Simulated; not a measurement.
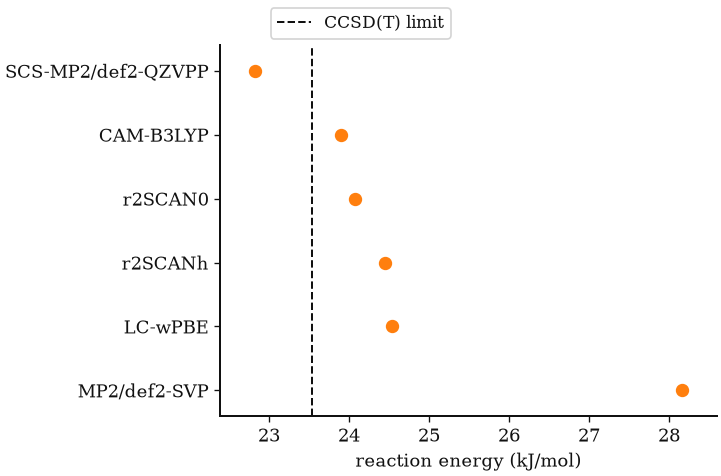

Electronic reaction energy of Si₂NH₆F (F[SiH2]N[SiH3]) + BNH₄ (BN) → BSiNH₅F (BN[SiH2]F) + SiNH₅ (N[SiH3]) (SMILES in brackets) at several levels (functionals in def2-TZVPP unless a basis is named), isolated molecules at PBE0-D4 triple-zeta geometries, minima by their frequencies, no zero-point or thermal terms. The line is frozen-core CCSD(T) at the basis limit (MP2 extrapolated from triple and quadruple zeta, plus CCSD(T) less MP2 in a smaller set). The distance of SCS-MP2/def2-QZVPP and MP2/def2-SVP to the limit includes basis error.

What range do the values span, the line included?

From 22.8 kJ/mol (SCS-MP2/def2-QZVPP) to 28.2 kJ/mol (MP2/def2-SVP).

Give the values.

```tsv
level	kJ/mol	less CCSD(T) limit
SCS-MP2/def2-QZVPP	22.8	−0.7
CAM-B3LYP	23.9	0.4
r2SCAN0	24.1	0.5
r2SCANh	24.5	0.9
LC-wPBE	24.5	1.0
MP2/def2-SVP	28.2	4.6
CCSD(T) limit	23.5	0.0
```

Note: one conformer of each flexible molecule.
